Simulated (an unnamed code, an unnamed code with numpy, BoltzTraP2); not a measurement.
# Rb3TeF (invented, antiperovskite type): Seebeck coefficient, 300 K against p-type doping, fitted and tested on a withheld row

System: Rb3TeF (invented, antiperovskite type), 1 F, 1 Te and 3 Rb in the cell, space group Pm-3m. Cell as run: a = 6.803, b = 6.803, c = 6.803 Å, angles 90.0, 90.0, 90.0°, 5 atoms. From the study “Band extrema and thermoelectric coefficients of Rb3TeF (invented, antiperovskite type)”.

Method: DFT PBEsol, scalar-relativistic, plane waves, PAW (unnamed code). Settings shared by all rows: cutoff 420 eV. The valence top is 3-fold degenerate, so holes have several branches whose masses depend on direction. Spin–orbit coupling, left out here, would split a branch off, which lowers the hole density of states and the p-type Seebeck coefficient. At 300 K and 1e18 cm⁻³ the holes give a Lorenz number of 2.23e-8 V²/K², against 1.86e-8 for one parabolic band: non-parabolic or further bands raise it, and so does an edge that the interpolation resolves poorly, so the value is rough. Semilocal functionals usually give gaps that are too small, and light masses that are too light along with them. Spin–orbit coupling is left out, which can shift and split bands of the heavier elements.

Boltzmann transport in rigid bands with a constant relaxation time, without phonon drag. Mean of the diagonal.

Results; the value marked ? is withheld:

```
p-type doping (cm⁻³)  Seebeck coefficient, 300 K (μV/K)
            1.000e17                              972.1
            1.000e18                                  ?
            3.000e18                              679.1
            1.000e19                              575.6
            3.000e19                              481.5
            1.000e20                              379.9
            3.000e20                              291.2
            1.000e21                              206.7
```

What Seebeck coefficient, 300 K should the row at p-type doping = 1.000e18 cm⁻³ hold? Fit a suitable law to the other rows.

**Law.** For a non-degenerate semiconductor the Seebeck coefficient moves by (k/e) ln 10 = 198 μV/K for each decade of carriers, a straight line in log10 n. Only rows with |S| over 200 μV/K (a picked bound, near the onset of degeneracy) and past any maximum of |S| are used. In symbols, S = c0 + c1 log10 n, with Seebeck coefficient, 300 K in μV/K.

**Fit.** Least squares on 7 rows: the means are 19.3473 for log10 n and 512.3 for the value; the sums about the means are Sxx = 10.8383 and Sxy = -2091.69. So c1 = Sxy/Sxx = -192.99 and c0 = 512.3 − c1 × 19.3473 = 4246.14.

```csv
p-type doping (cm⁻³),log10 n,computed,fit,computed − fit
1.000e17,17,972.1,965.31,6.79
3.000e18,18.477,679.1,680.26,-1.16
1.000e19,19,575.6,579.33,-3.73
3.000e19,19.477,481.5,487.27,-5.77
1.000e20,20,379.9,386.34,-6.44
3.000e20,20.477,291.2,294.28,-3.08
1.000e21,21,206.7,193.35,13.35
```

The slope is -193 μV/K a decade, 97 % of the non-degenerate 198.

**Prediction.** At p-type doping = 1.000e18 cm⁻³, log10 n = 18, so the law predicts 772.32 μV/K. The computed value is 773.7 μV/K, 1.38 above the prediction (0.2 % of it). The row lies between fitted rows, so this is an interpolation. The miss is smaller than the rms residual of the fit, 6.80.

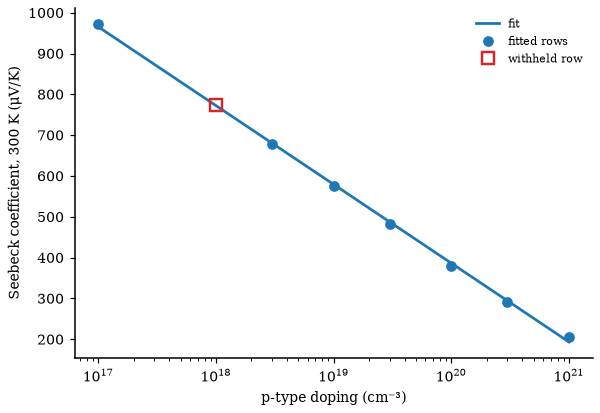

The rows, the fitted law and the withheld row.

Measured cost of this study's runs, whether or not they are used above (unnamed code, PBEsol, Rb3TeF, 5 atoms, k-mesh 4×4×4, cutoff 420 eV), all on 4 threads of AMD EPYC 9R45 (Zen 5), shared host:

| run | dense mesh | runs | wall time |
| --- | --- | --- | --- |
| SCF | – | 1 | 1.2 s |
| cell relaxation | – | 3 | 1.6 to 8.2 s each |
| SCF, dense-mesh levels and bands, from a saved state | 8×8×8 | 1 | 3.2 s |
| SCF and states at listed k-points, from a saved state | – | 1 | 5.5 s |

[Launcher and loader lines and one remark on files are left out of these logs.]

[Logs are printed without paths, hosts, clocks, repeated set-up lines and the standing remarks that a program may print on its own settings, such as how far it seeks lower states.]

[Hosts, paths, dates, database ids (printed as entryN), source tags and the programs' standing remarks are cut or masked in the printed files.]
